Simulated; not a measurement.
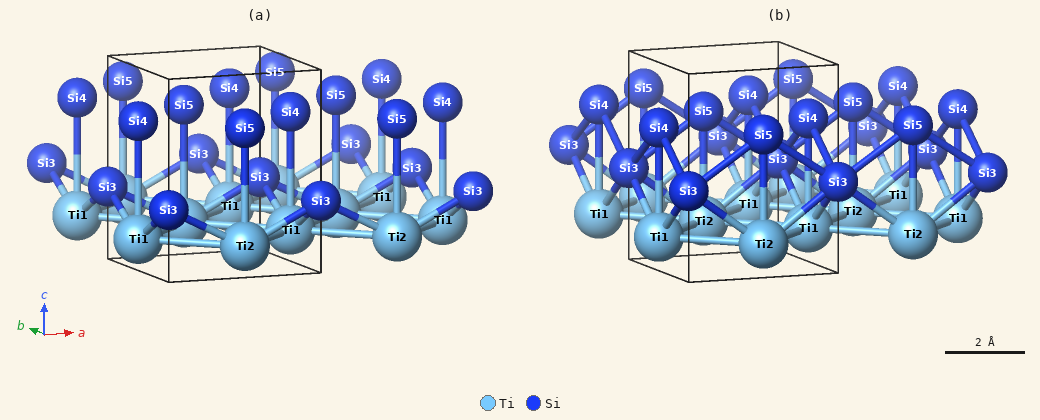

The structure of solid Ti₂Si₃ (a generated structure, set up in P4mm) (coarse preliminary run) before (left) and after (right) a relaxation, at one scale.

Style: ball-and-stick. Shown: the cell of the calculation, repeated 2 × 2 × 1 with one cell outlined, slightly off an axis.

The calculation used an electronic-structure code, DFT PBE, scalar-relativistic, plane waves, PAW. (plane-wave cutoff 420 eV; k-point mesh 4 × 4 × 4; occupations gaussian; smearing width 0.1 eV; no spin polarisation; cell and atoms relaxed; force threshold 0.04 eV/Å; at most 70 steps)

> Describe what moved and what it gained.

After 4 accepted moves (5 points after the start) the energy has fallen by 2.303 eV per cell of the calculation. Largest force component: 4.4 eV/Å at the start, 0.026 eV/Å at the end. Pressure: 10.49 GPa at the start and 0.00 GPa at the end. The SCF was repeated once at an unchanged geometry on a basis and grid sized afresh for the cell, which shifted the energy by less than 0.05 meV per cell of the calculation at most. Si3 moves most relative to the cell: 0.44 Å along +c. By element the largest moves are Si 0.44 Å, Ti 0.04 Å. The drawn cell changes as follows: a = b 4.179 → 4.104 Å (−1.8 %), c 5.239 → 5.374 Å (+2.6 %); the volume changes by −1.1 %. Among the contacts that change: Si3–Si4 2.885 → 2.450 Å, Ti1–Si4 2.201 → 2.560 Å, Ti1–Si4 (another image) 3.038 → 2.815 Å, Ti1–Si3 2.338 → 2.528 Å. Among the angles between lasting bonds that change: Ti1–Si3–Ti1 126.7° → 108.5°, Ti1–Si3–Ti2 78.4° → 70.1°. The space group stays P4mm (No. 99).

Limits of the set-up: the k-point mesh may be coarse for a cell with partly filled bands.

The PBE cell relaxation behind this (5 atoms in its input) needed 44 s on one thread of Intel Xeon at 2.5 GHz (Skylake/Cascade Lake), with a peak memory of 0.36 GiB. Launch command: `dft run input.yaml --threads 1 --pin off --max-ram 2560MiB --backend cpu --events-out ev --progress --plain --runs-dir out`. The host was shared, and the program was a development build.
